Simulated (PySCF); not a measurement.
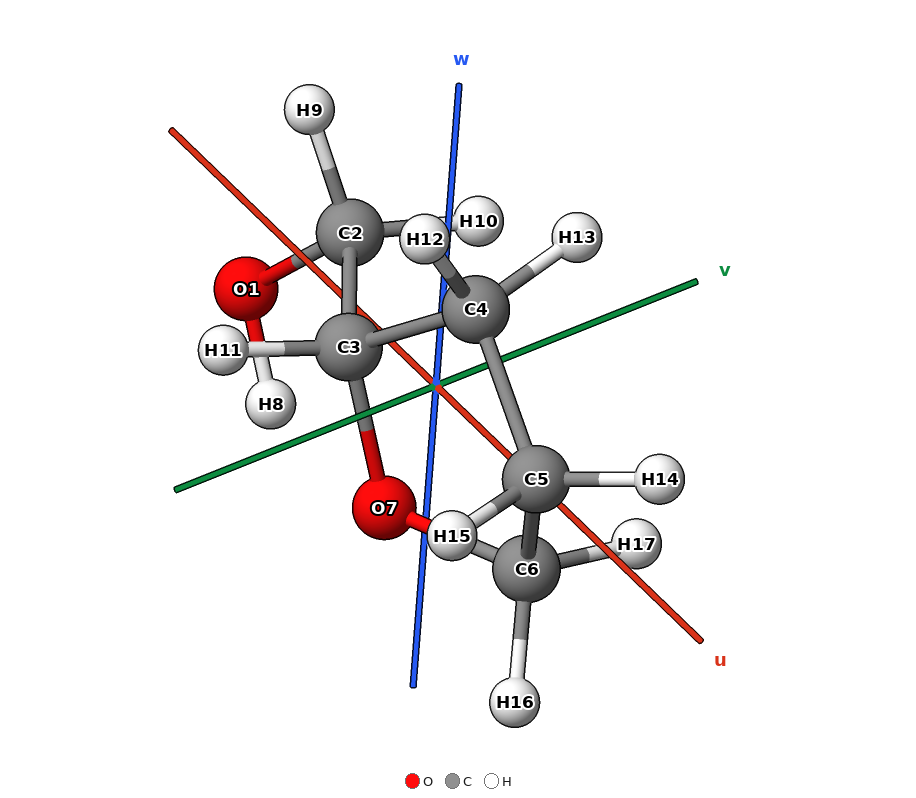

The lines u, v and w are the principal axes of the static dipole polarisability. The computed structure is the end point of a PBE0-D3(BJ)/def2-SVP optimisation. No frequency run is at hand to confirm it as a minimum. Method: PBE/def2-SVPD (PySCF 2.14.0).

Question: Along which axis is the molecule most polarisable, and along which least?

Answer: Most along u (close to the long direction O1···C5), least along v.

Question: Give the three principal values.

Answer: u 79.6, v 62.7, w 69.5 bohr³; mean 70.6, anisotropy 14.7 bohr³.

Cost: the TDDFT PBE/def2-SVPD run behind this (17 atoms in its input) took 2.3 min of wall time on one thread of Intel Xeon Platinum 8488C, with a peak memory of 0.74 GiB. The host was shared with other jobs.
